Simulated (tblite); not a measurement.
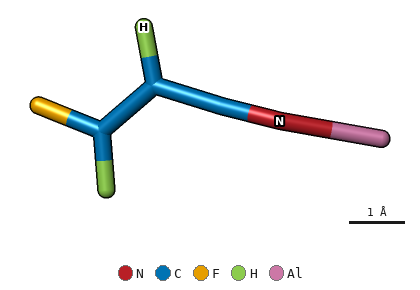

**Figure 1.** The structure (stick view, seen at a tilt). Sticks mark near contacts. Bond lengths as drawn: Al–N 1.89 Å, C–C 1.35 to 1.36 Å, C–F 1.30 Å, C–H 1.08 to 1.09 Å and C–N 1.17 Å.

## Frequency calculation of C$_{3}$H$_{2}$AlFN (charge +1)

The run: frequency calculation of C$_{3}$H$_{2}$AlFN, charge +1. Method and program: GFN2-xTB harmonic vibrations, gas phase (tblite 0.8.0).

The input
```
{"job": {"kind": "ir", "xc": "GFN2-xTB", "basis": "xTB"}, "charge": 1, "multiplicity": 1}
N      2.572333    -0.295530     0.218906
C      1.443748     0.005051     0.105986
C      0.150571     0.428637     0.010199
C     -0.931375    -0.379897    -0.050658
F     -2.125026     0.125558    -0.110954
H      0.012407     1.508123     0.008499
H     -0.912715    -1.464391    -0.055014
Al     4.289808    -0.750730    -0.435717
```

The first line tells a small driver script what to run in tblite; the rest is the geometry in Å.

Launch command:
```bash
OMP_NUM_THREADS=1 python <driver script> task.json out
```

What the program printed
```
mode    cm-1     km/mol
  1      55.6      0.24
  2      91.9      0.52
  3     171.3     11.12
  4     202.9     16.68
  5     366.4     28.19
  6     448.5      1.67
  7     495.2     14.66
  8     572.2     10.21
  9     754.9     25.64
 10     886.3     53.96
 11    1042.5     16.89
 12    1176.7     99.92
 13    1214.4     54.37
 14    1259.3    148.38
 15    1598.6    413.42
 16    2159.1    122.49
 17    2999.5     68.65
 18    3048.0     36.60
ZPE 110.913  H(298)-E 131.280  G(298)-E 29.440 kJ/mol  S 341.57 J/(mol K)
```

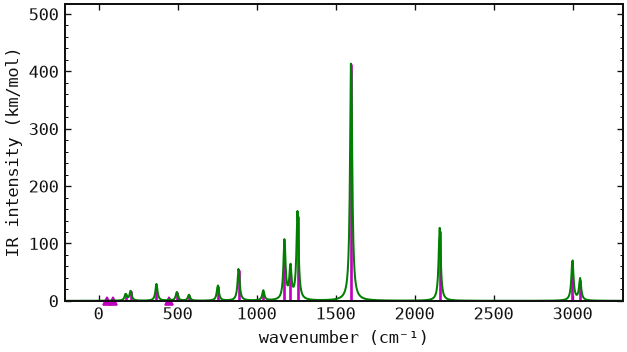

**Figure 2.** Harmonic infrared spectrum, unscaled: sticks (degenerate modes added up, dark ones marked on the axis) with a Lorentzian envelope of 16 cm⁻¹ full width, scaled to the tallest stick. 18 modes from 56 to 3048 cm⁻¹, none imaginary. The strongest line is at 1599 cm⁻¹ (413 km/mol).

Key numbers

| quantity | value |
| --- | --- |
| outcome | converged |
| total energy | −425.4510 eV |
| zero-point energy | 26.5090 kcal/mol |
| hardware | 1 CPU thread, shared host |
| peak memory | 0.33 GiB |

The GFN2-xTB harmonic vibrations run behind this (8 atoms in its input) took 0.15 s (wall time) on one thread of Arm Neoverse V2. The machine was shared, so the time is rough.
